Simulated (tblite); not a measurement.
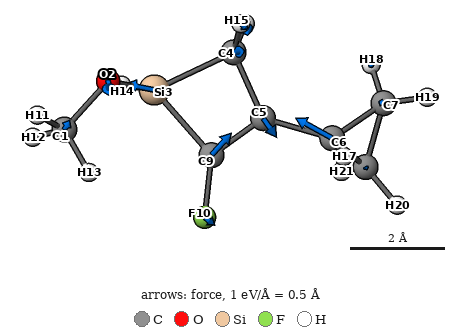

Starting geometry of C₇H₁₁FOSi with the computed forces as blue arrows. Style: ball-and-stick. Shown at a tilt.

The calculation used tblite 0.8.0, GFN2-xTB geometry optimisation, gas phase. 

### Is this structure relaxed? If not, where do the atoms go?

It isn't relaxed: the largest force vector, on a C atom, is 1.84 eV/Å. The final displacements have little in common with the starting forces (cosine between the two patterns 0.08). The atom that moves furthest after the best rigid fit is an H atom (1.70 Å). Largest moves by element: H 1.70 Å, C 0.96 Å, F 0.75 Å, Si 0.61 Å, O 0.28 Å. Near-neighbour distances that change, for instance: C–C 1.550 → 1.459 Å, O–Si 1.659 → 1.615 Å, C–C 1.549 → 1.515 Å, C–O 1.428 → 1.399 Å. Among the angles between lasting bonds that change: C–O–Si 118.0° → 129.3°, C–C–F 131.9° → 125.8°, Si–C–F 132.4° → 138.4°. Among other motions, torsion angles change about C–C by about 70°, O–Si by about 20°. After 180 geometry steps the energy has fallen by 0.478 eV.

Run time: the GFN2-xTB geometry optimisation behind this (21 atoms in its input) needed 2.9 s (wall time) on one thread of Arm Neoverse N1, with a peak memory of 0.18 GiB. The host was shared with other jobs, which can slow a run.
